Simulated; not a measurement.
**Al2ClH4O4 (doublet): density, localisation and related maps**

```json
{"atom": "Al", "x (Å)": "0.0932", "y (Å)": "-0.0099", "z (Å)": "1.0127"}
{"atom": "O", "x (Å)": "1.0955", "y (Å)": "0.2594", "z (Å)": "-0.4039"}
{"atom": "Al", "x (Å)": "-0.1791", "y (Å)": "-0.0153", "z (Å)": "-1.6358"}
{"atom": "O", "x (Å)": "-1.3342", "y (Å)": "-0.1240", "z (Å)": "-0.0342"}
{"atom": "O", "x (Å)": "-0.3777", "y (Å)": "-1.6228", "z (Å)": "-2.2099"}
{"atom": "Cl", "x (Å)": "0.1979", "y (Å)": "-1.1830", "z (Å)": "2.7332"}
{"atom": "H", "x (Å)": "1.1128", "y (Å)": "1.4259", "z (Å)": "0.3483"}
{"atom": "O", "x (Å)": "0.5868", "y (Å)": "1.7623", "z (Å)": "1.2889"}
{"atom": "H", "x (Å)": "-2.0954", "y (Å)": "-0.7028", "z (Å)": "0.0289"}
{"atom": "H", "x (Å)": "-0.2579", "y (Å)": "-1.8445", "z (Å)": "-3.1316"}
{"atom": "H", "x (Å)": "1.1581", "y (Å)": "2.0549", "z (Å)": "2.0034"}
```

A transition-state structure; geometry: PBE0-D4/def2-TZVP.

The calculation used UKS PBE0-D4/def2-TZVPP.

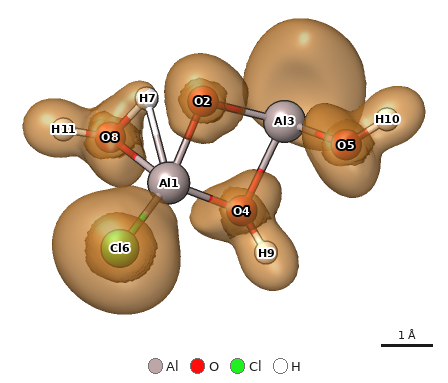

Figure 1. Isosurface of the electron localisation function at 0.75 (orange), seen at a tilt. Only the valence region is drawn (cores and ρ < 0.01 e/Å³ removed).

Q: What do the ELF domains correspond to?

A: The ELF exceeds this value in one region on Cl in which the atom's valence shell and bonds are merged, one lobe on Al, pointing away from the bonds (non-bonding electrons), one region wrapped around O (its valence shell) and three joined regions spread over several atoms (H, O), in which their bonds and any lone pairs are merged. Profiles from the grid: Al–O (1.72 Å): the ELF peaks at about 0.85 in the valence shell of O, 0.7 Å from its nucleus, and is about 0.40 at the midpoint. Al–Cl (2.09 Å): the ELF peaks at about 0.85 in the valence shell of Cl, 0.9 Å from its nucleus, and is about 0.80 at the midpoint.

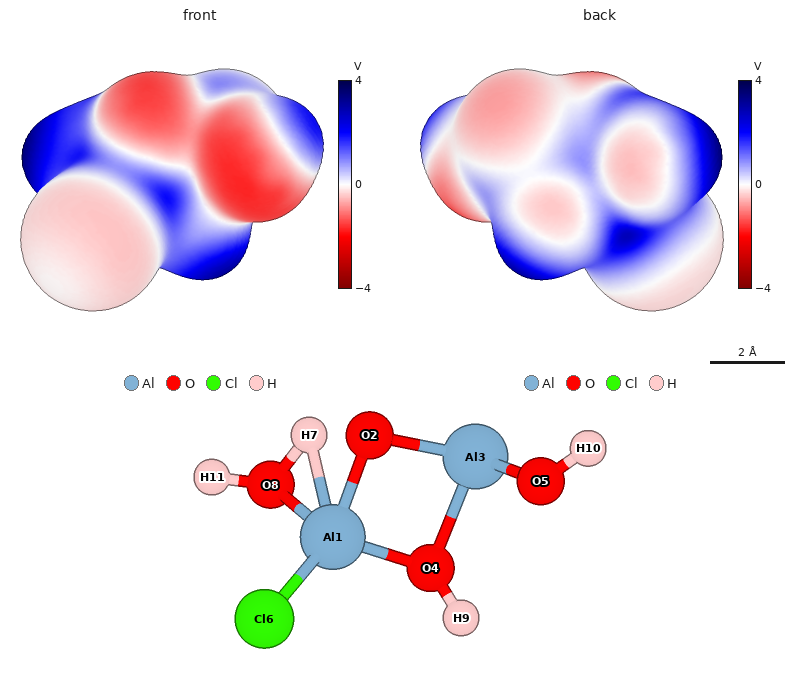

Figure 2. The molecular electrostatic potential painted on the density surface at 0.002 e/bohr³, seen from the front and from behind; red is negative and blue positive. The bare structure is drawn below in the same view.

Q: Describe the electrostatic potential map.

A: The most negative region (about −1.7 V) lies over O5, the most positive (about +3.4 V) over H11. O5 is a likely acceptor of a hydrogen bond.

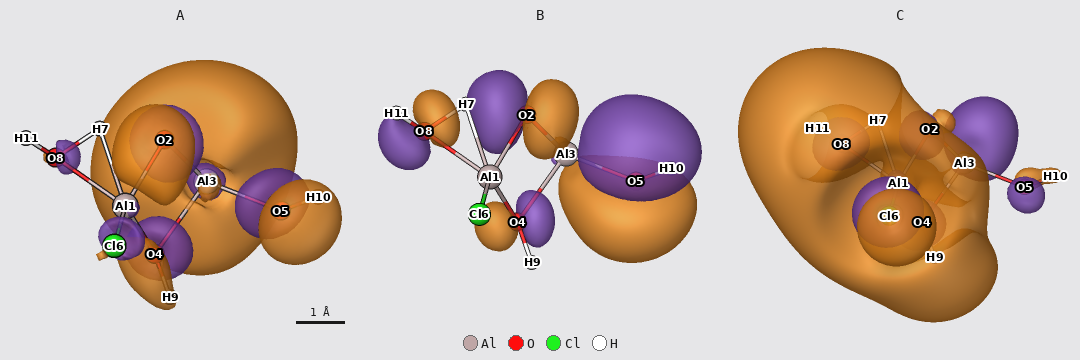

Figure 3. Three frontier orbitals at ±0.05 Å⁻³ᐟ² (orange and purple are the two phases), in no order.

Q: Which picture is the HOMO−1, the HOMO and the LUMO? All are α orbitals.

A: B is the HOMO−1 (α) (−8.42 eV). By Hirshfeld shares it lies mainly on O5 (about 75 %) and O2 (about 10 %); largely a lone pair of O5. A is the HOMO (α) (−4.90 eV). By Hirshfeld shares it lies mainly on Al3 (about 75 %) and O5 (about 10 %). C is the LUMO (α) (−0.27 eV). By Hirshfeld shares it lies mainly on Al1 (about 30 %), H11 (about 20 %), Cl6 (about 10 %), O8 (about 10 %), Al3 (about 10 %) and H9 (about 5 %).

Q: What is the gap between the highest occupied and lowest empty α orbitals?

A: 4.63 eV between the orbital energies.

The PBE0-D4/def2-TZVPP run behind this (11 atoms in its input) took 18 s (wall time) on one NVIDIA H100 GPU, with 4 threads of AMD EPYC 7R13. The command was `dft run in.yaml --threads 4 --pin off --events-out ev --progress --plain --max-ram 66560MiB --backend cuda --devices 0, --max-vram 37GiB`. The host and GPU were shared, so the time is rough. The program was a development build.
